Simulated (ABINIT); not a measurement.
**Run report: Si2N, optical-spectrum calculation (part 1 of 2)**

The run: optical-spectrum calculation of Si2N (3 atoms in the cell). Method and program: Kohn-Sham DFT of a periodic cell, LDA, PseudoDojo NC SR LDA v0.4.1 standard, no spin polarisation (ABINIT 10.8.3).

The structure was built on a prototype by a generator; it need not be a known phase.

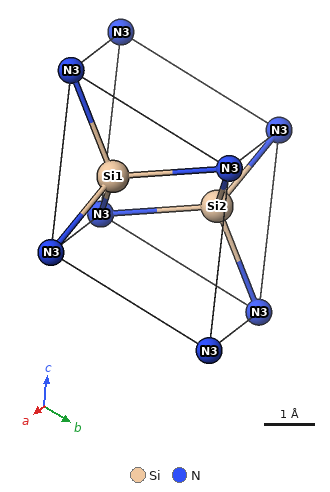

*The structure as given in the input (ball-and-stick view of the cell of the calculation, seen slightly off an axis; atoms are numbered from 1 in the order of the input). An atom can appear more than once, as a periodic image.*

Near neighbours in the periodic cell (some may lie outside the picture): Si has 4 N at 2.37 Å and 2 Si at 2.40 Å; N has 8 Si at 2.37 Å.

## The input
```
# Datasets
ndtset 3

# Pseudopotentials
pp_dirpath "./"
pseudos "Si.upf, N.upf"

# Structure
structure "poscar:POSCAR"
natom 3

# Plane-wave basis
ecut 1142.878222 eV

# k points
ngkpt 10 10 10
nshiftk 1
shiftk 0.0 0.0 0.0
istwfk *1

# Exchange and correlation
ixc 7

# Bands and occupations
occopt 3
tsmear 0.00183747

# SCF cycle
nstep 80

# Output
iomode 3
prteig 0
prtebands 0

# Dataset 1: ground state
nband1 11
tolvrs1 1.0e-12
prtden1 1
prtwf1 0
kptopt1 1

# Dataset 2: empty bands at fixed density
iscf2 -3
getden2 1
nband2 18
nbdbuf2 4
tolwfr2 1.0e-12
nstep2 120
prtden2 0
kptopt2 1

# Dataset 3: wave functions and velocity matrix elements in the full zone
optdriver3 8
wfk_task3 "wfk_optics_fullbz"
getwfk3 2
nband3 14
kptopt3 1
prtevk3 1
inclvkb3 2
```

## File POSCAR
```
Si2N
1.0
   -2.0455600000      2.0455600000      2.3983700000
    2.0455600000     -2.0455600000      2.3983700000
    2.0455600000      2.0455600000     -2.3983700000
Si N
2 1
Direct
    0.7500000000      0.2500000000      0.5000000000  Si
    0.2500000000      0.7500000000      0.5000000000  Si
    0.0000000000      0.0000000000      0.0000000000  N
```

## File optic.abi
```
&FILES
 ddkfile_1 = 'runo_DS3_1_EVK.nc',
 ddkfile_2 = 'runo_DS3_2_EVK.nc',
 ddkfile_3 = 'runo_DS3_3_EVK.nc',
 wfkfile = 'runo_DS3_WFK.nc'
/
&PARAMETERS
 broadening = 0.003675,
 domega = 0.002,
 maxomega = 0.8,
 scissor = 0.000000,
 tolerance = 0.002
/
&COMPUTATIONS
 num_lin_comp = 2,
 lin_comp = 11,33,
 num_nonlin_comp = 0
/
```

Hardware: 1 thread of Arm Neoverse V1, 112 GiB of memory available, shared host.

Launched with:
```bash
abinit run.abi > log 2>&1
optic optic.abi > optic.log 2>&1
```

## Output
```
.Version 10.8.3 of ABINIT
 DATASET    1 : space group I4/m m m (#139); Bravais tI (body-center tetrag.)
================================================================================
 Values of the parameters that define the memory need for DATASET  1.
     intxc =       0    ionmov =       0      iscf =       7    lmnmax =       6
     lnmax =       6     mgfft =      45  mpssoang =       3    mqgrid =    3001
     natom =       3  nloc_mem =       1    nspden =       1   nspinor =       1
    nsppol =       1      nsym =      16    n1xccc =    2501    ntypat =       2
    occopt =       3   xclevel =       1
       mpw =        3542          nfft =       91125          nkpt =         102
================================================================================
================================================================================

 DATASET    2 : space group I4/m m m (#139); Bravais tI (body-center tetrag.)
================================================================================
 Values of the parameters that define the memory need for DATASET  2.
     intxc =       0    ionmov =       0      iscf =      -3    lmnmax =       6
     lnmax =       6     mgfft =      45  mpssoang =       3    mqgrid =    3001
     natom =       3  nloc_mem =       1    nspden =       1   nspinor =       1
    nsppol =       1      nsym =      16    n1xccc =    2501    ntypat =       2
    occopt =       3   xclevel =       1
       mpw =        3542          nfft =       91125          nkpt =         102
================================================================================
================================================================================

 DATASET    3 : space group I4/m m m (#139); Bravais tI (body-center tetrag.)
================================================================================
 Values of the parameters that define the memory need for DATASET  3.
     intxc =       0    ionmov =       0      iscf =       7    lmnmax =       6
     lnmax =       6     mgfft =      45  mpssoang =       3    mqgrid =    3001
     natom =       3  nloc_mem =       1    nspden =       1   nspinor =       1
    nsppol =       1      nsym =      16    n1xccc =    2501    ntypat =       2
    occopt =       3   xclevel =       1
       mpw =        3542          nfft =       91125          nkpt =         102
================================================================================
================================================================================

--------------------------------------------------------------------------------
------------- Echo of variables that govern the present computation ------------
--------------------------------------------------------------------------------
 -outvars: echo values of preprocessed input variables --------
            acell      1.0000000000E+00  1.0000000000E+00  1.0000000000E+00 Bohr
              amu      2.80855000E+01  1.40067400E+01
             ecut      4.20000000E+01 Hartree
           getden1          0
           getden2          1
           getden3          0
           getwfk1          0
           getwfk2          0
           getwfk3          2
             iscf1          7
             iscf2         -3
             iscf3          7
                       outvar_i_n : Printing only first  50 k-points.
              ixc           7
           jdtset        1    2    3
                       outvar_i_n : Printing only first  50 k-points.
         kptrlatt       10    0    0      0   10    0      0    0   10
          kptrlen      7.10114979E+01
            natom           3
            nband1         11
            nband2         18
            nband3         14
           nbdbuf1          0
           nbdbuf2          4
           nbdbuf3          0
           ndtset           3
            ngfft          45      45      45
             nkpt         102
            nstep1         80
            nstep2        120
            nstep3         80
             nsym          16
           ntypat           2
                       prtocc : prtvol=0, do not print more k-points.
                       prtocc : prtvol=0, do not print more k-points.
                       prtocc : prtvol=0, do not print more k-points.
           occopt           3
        optdriver1          0
        optdriver2          0
        optdriver3          8
           prtden1          1
           prtden2          0
           prtden3          1
        prtebands           0
           prteig           0
           prtevk1          0
           prtevk2          0
           prtevk3          1
            prtwf1          0
            prtwf2          1
            prtwf3          1
            rprim     -3.8655481741E+00  3.8655481741E+00  4.5322624486E+00
                       3.8655481741E+00 -3.8655481741E+00  4.5322624486E+00
                       3.8655481741E+00  3.8655481741E+00 -4.5322624486E+00
          spgroup         139
           tolvrs1     1.00000000E-12
           tolvrs2     0.00000000E+00
           tolvrs3     0.00000000E+00
           tolwfr1     0.00000000E+00
           tolwfr2     1.00000000E-12
           tolwfr3     0.00000000E+00
           tsmear      1.83747000E-03 Hartree
            typat      1  1  2
         wfk_task1          0
         wfk_task2          0
         wfk_task3          7
                       outvars : Printing only first  50 k-points.
           xangst      3.9495541380E-18  2.0455600000E+00  1.1991850000E+00
                       2.0455600000E+00  1.2145049879E-16  1.1991850000E+00
                       0.0000000000E+00  0.0000000000E+00  0.0000000000E+00
            xcart      7.4635756402E-18  3.8655481741E+00  2.2661312243E+00
                       3.8655481741E+00  2.2950818057E-16  2.2661312243E+00
                       0.0000000000E+00  0.0000000000E+00  0.0000000000E+00
             xred      7.5000000000E-01  2.5000000000E-01  5.0000000000E-01
                       2.5000000000E-01  7.5000000000E-01  5.0000000000E-01
                       0.0000000000E+00  0.0000000000E+00  0.0000000000E+00
            znucl       14.00000    7.00000

================================================================================

 chkinp: Checking input parameters for consistency, jdtset=   1.

 chkinp: Checking input parameters for consistency, jdtset=   2.

 chkinp: Checking input parameters for consistency, jdtset=   3.

================================================================================
== DATASET  1 ==================================================================

--- !DatasetInfo
iteration_state: {dtset: 1, }
dimensions: {natom: 3, nkpt: 102, mband: 11, nsppol: 1, nspinor: 1, nspden: 1, mpw: 3542, }
cutoff_energies: {ecut:  42.0, pawecutdg:  -1.0, }
electrons: {nelect:   1.30000000E+01, charge:   0.00000000E+00, occopt:   3.00000000E+00, tsmear:   1.83747000E-03, }
meta: {optdriver: 0, ionmov: 0, optcell: 0, iscf: 7, paral_kgb: 0, }
...

 Exchange-correlation functional for the present dataset will be:
  LDA: Perdew-Wang 92 LSD fit to Ceperley-Alder data - ixc=7
  J.P.Perdew and Y.Wang, PRB 45, 13244 (1992)

 Real(R)+Recip(G) space primitive vectors, cartesian coordinates (Bohr,Bohr^-1):
 R(1)= -3.8655482  3.8655482  4.5322624  G(1)=  0.0000000  0.1293478  0.1103202
 R(2)=  3.8655482 -3.8655482  4.5322624  G(2)=  0.1293478  0.0000000  0.1103202
 R(3)=  3.8655482  3.8655482 -4.5322624  G(3)=  0.1293478  0.1293478  0.0000000
 Unit cell volume ucvol=  2.7089265E+02 bohr^3
 Angles (23,13,12)=  1.14038770E+02  1.14038770E+02  1.00678073E+02 degrees

 getcut: wavevector=  0.0000  0.0000  0.0000  ngfft=  45  45  45
         ecut(hartree)=     42.000   => boxcut(ratio)=   2.12391

--- Pseudopotential description ------------------------------------------------
- pspini: atom type   1  psp file is ./Si.upf
  14.00000   4.00000  180309                  znucl, zion, pspdat
12 -1012 2 -1 1510                            pspcod,pspxc,lmax,lloc,mmax
     nproj     2     2     2

- pspini: atom type   2  psp file is ./N.upf
   7.00000   5.00000  180309                  znucl, zion, pspdat
12 -1012 1 -1 1058                            pspcod,pspxc,lmax,lloc,mmax
     nproj     2     2     0

   2.42422081E+02                                ecore*ucvol(ha*bohr**3)
--------------------------------------------------------------------------------

================================================================================

--- !BeginCycle
iteration_state: {dtset: 1, }
solver: {iscf: 7, nstep: 80, nline: 4, wfoptalg: 0, }
tolerances: {tolvrs: 1.00E-12, }
...

     iter   Etot(hartree)      deltaE(h)  residm     vres2
 ETOT  1  -18.587499181579    -1.859E+01 5.057E-02 8.836E+02
 ETOT  2  -18.237177515430     3.503E-01 1.635E-02 3.267E+03
 ETOT  3  -18.745718376320    -5.085E-01 1.288E-02 2.513E+00
 ETOT  4  -18.746802267583    -1.084E-03 1.060E-02 8.770E-02
 ETOT  5  -18.746790443830     1.182E-05 9.913E-04 1.105E-01
 ETOT  6  -18.746807704022    -1.726E-05 1.754E-03 1.450E-02
 ETOT  7  -18.746810183486    -2.479E-06 5.715E-04 9.857E-04
 ETOT  8  -18.746810354450    -1.710E-07 9.931E-04 2.148E-05
 ETOT  9  -18.746810358262    -3.812E-09 5.110E-04 5.840E-08
 ETOT 10  -18.746810358271    -9.859E-12 5.274E-04 4.699E-10
 ETOT 11  -18.746810358271    -9.237E-14 3.261E-04 1.328E-12
 ETOT 12  -18.746810358272    -1.492E-13 2.171E-04 1.912E-16

 At SCF step   12       vres2   =  1.91E-16 < tolvrs=  1.00E-12 =>converged.

 Cartesian components of stress tensor (hartree/bohr^3)
  sigma(1 1)=  1.78938334E-04  sigma(3 2)=  0.00000000E+00
  sigma(2 2)=  1.78938334E-04  sigma(3 1)=  0.00000000E+00
  sigma(3 3)=  2.04140010E-04  sigma(2 1)=  0.00000000E+00
```

Run time: the ABINIT run behind this (3 atoms in its input) needed 6.1 min on one thread of Arm Neoverse V1. The machine was shared with other jobs.
